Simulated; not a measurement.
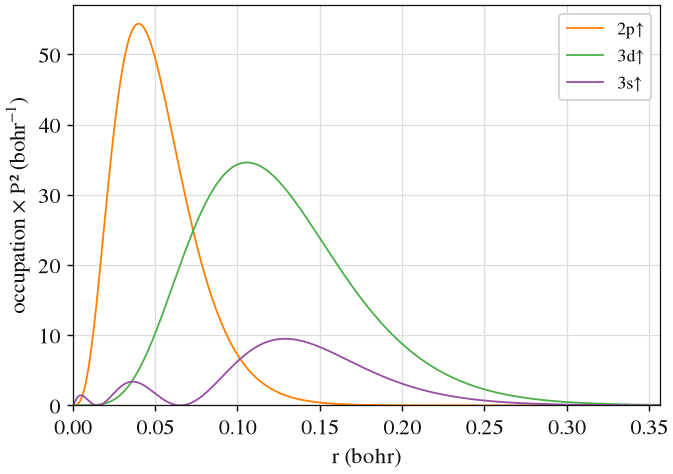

System: the Pu⁷²⁺ ion, configuration [Ar] 3d4 (high spin). Method: scalar-relativistic Kohn-Sham, SCAN, spin-polarised, spherical densities, finite nucleus; computed with the in-house radial solver.

The plot shows the radial probability densities P² of 2p up, 3s up and 3d up, each times its occupation.

Describe it and give its main numbers.

2p up: outer maximum at 0.0400 bohr, ⟨r⟩ = 0.0516 bohr, 0 nodes, eigenvalue −24.66 keV; 3d up: outer maximum at 0.106 bohr, ⟨r⟩ = 0.126 bohr, 0 nodes, eigenvalue −8946 eV; 3s up: outer maximum at 0.129 bohr, ⟨r⟩ = 0.137 bohr, 2 nodes, eigenvalue −10.94 keV.

The run behind this took 0.16 s of wall time on one thread (processor not recorded).
